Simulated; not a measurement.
**H5N2Si···Br: density, localisation and related maps**

```xyz
9

Si    0.7816    1.3786    0.2490
Br   -1.3027   -1.9791   -0.8081
H     0.0186   -1.0667    0.2830
N     0.7025   -0.4256    0.8804
N    -0.4604    1.1843   -0.8533
H     0.3605   -0.4642    1.8394
H     1.6208   -0.8647    0.8886
H    -0.7717    1.9449   -1.4389
H    -0.9493    0.2923   -1.0403
```

The product side of a reaction path; geometry: PBE0-D4/def2-TZVP.

These are results of an electronic-structure code, RKS PBE0-D4/def2-TZVPP, not measurements.

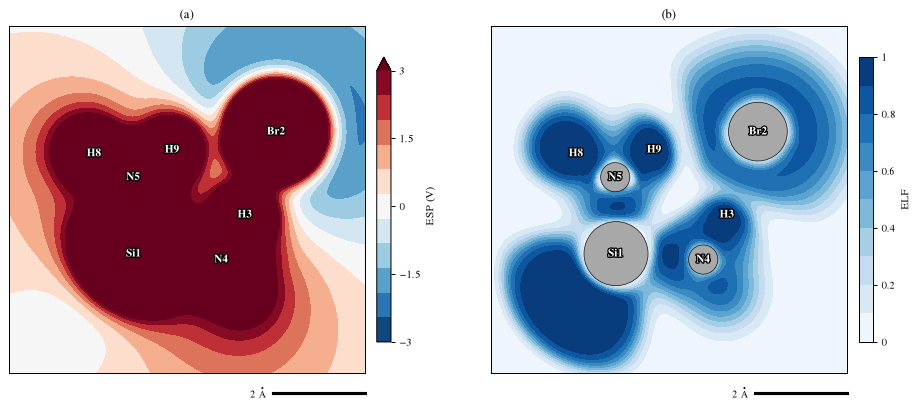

Figure 1. (a) molecular electrostatic potential; (b) electron localisation function on the plane of atoms Si1, N5 and H9. Grey discs cover the atomic cores in the ELF map.

### Interpret the plot.

The section cuts through Si, Br, H and N sites.
Br2···H3 (1.94 Å): the ELF climbs to about 0.90 towards the hydrogen, whose own shell it is.
Si–N (1.67 Å): the ELF peaks at about 0.90 between the atoms: a polar covalent bond.
N–H (1.01 Å): the ELF climbs to about 1 towards the hydrogen: an ordinary covalent bond to hydrogen.
Si–N (1.91 Å): the ELF peaks at about 0.95 between the atoms: a shared but strongly polarised pair.
The ELF also peaks beside Si1, away from the bonds: lone-pair regions.
Outside the dense part of the complex the potential is most negative (−2.0 V) near Br2.

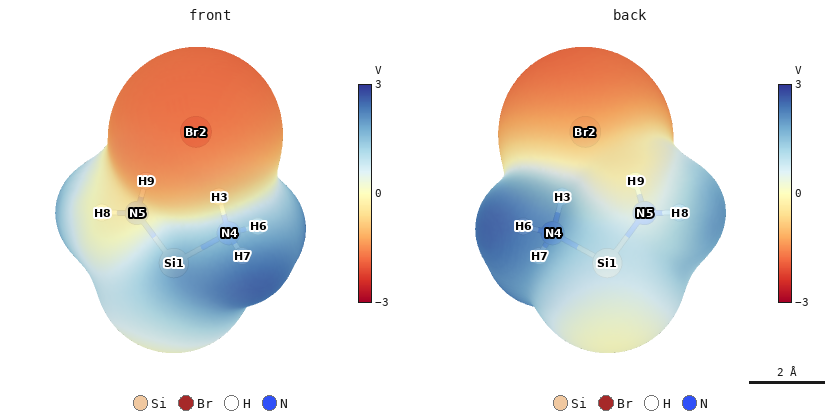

Figure 2. The molecular electrostatic potential painted on the density surface at 0.001 e/bohr³, seen from the front and from behind; red is negative and blue positive.

### Which sites attract a positive test charge, and which a negative one?

A positive charge is drawn to the negative regions and a negative charge to the positive ones. The most negative region (about −1.8 V) lies over Br2, the most positive (about +2.6 V) over H6 and H7.

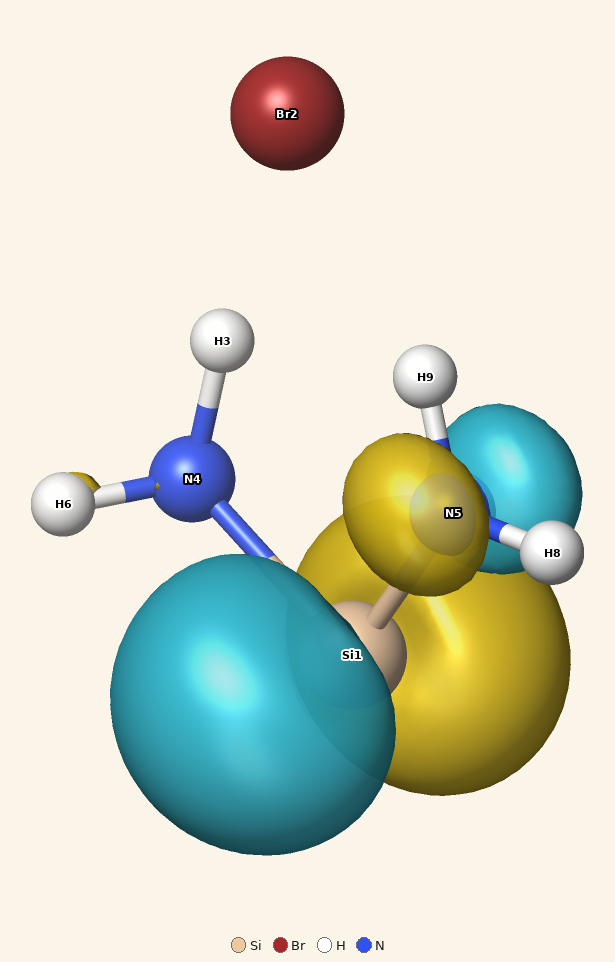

Figure 3. One frontier orbital at ±0.15 Å⁻³ᐟ² (yellow and cyan are the two phases), seen at an oblique angle.

### Which orbital is it: HOMO or LUMO?

The LUMO, at −2.38 eV. Its weight (Hirshfeld) is mainly on Si1 (about 75 %) and N5 (about 15 %).

Time and hardware: a run of the PBE0-D4/def2-TZVPP calculation behind this (9 atoms in its input) took 3.5 s of wall time on 4 threads of Arm Neoverse V1. Command: `dft run in.yaml --threads 4 --pin off --events-out ev --progress --plain --max-ram 9574MiB`. The host was shared, and the program was a development build.
